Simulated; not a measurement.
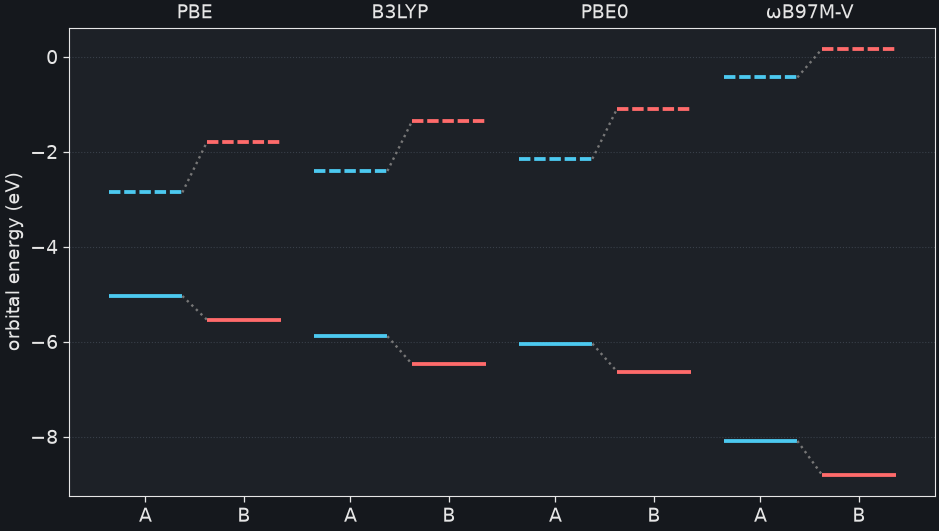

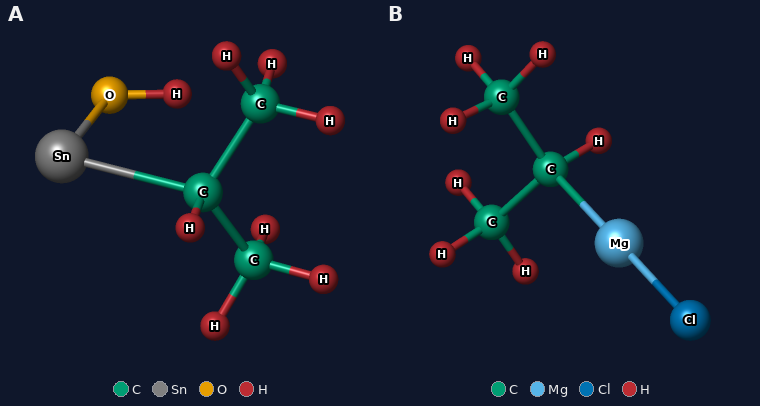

One change: A, C₃H₈OSn (SMILES C[CH](C)[Sn][OH]), becomes B, C₃H₇ClMg (SMILES C[CH](C)[Mg][Cl]). SnHO (bound through Sn) on C is replaced by MgCl (bound through Mg). HOMO (solid) and LUMO (dashed) computed in def2-TZVPP at PBE0-D4/def2-TZVP geometries, both minima by their frequencies, gas phase. Empty levels above zero depend strongly on the basis.

What does the change do to HOMO and LUMO?

PBE: the HOMO falls by 0.50 eV, the LUMO rises by 1.06 eV, and the separation goes from 2.18 to 3.75 eV. B3LYP: the HOMO falls by 0.59 eV, the LUMO rises by 1.05 eV, and the separation goes from 3.48 to 5.11 eV. PBE0: the HOMO falls by 0.59 eV, the LUMO rises by 1.05 eV, and the separation goes from 3.89 to 5.53 eV. ωB97M-V: the HOMO falls by 0.71 eV, the LUMO rises by 0.60 eV, and the separation goes from 7.66 to 8.97 eV.

Do the functionals agree on the effect?

They agree on the direction for both levels; the HOMO shift lies between −0.71 and −0.50 eV and the LUMO shift between 0.60 and 1.06 eV, while the separations themselves differ by up to 5.5 eV between functionals.

Known limits of this run: core potentials past krypton; spin-orbit coupling is left out, and with Sn it can shift these values; one conformer of each flexible molecule.
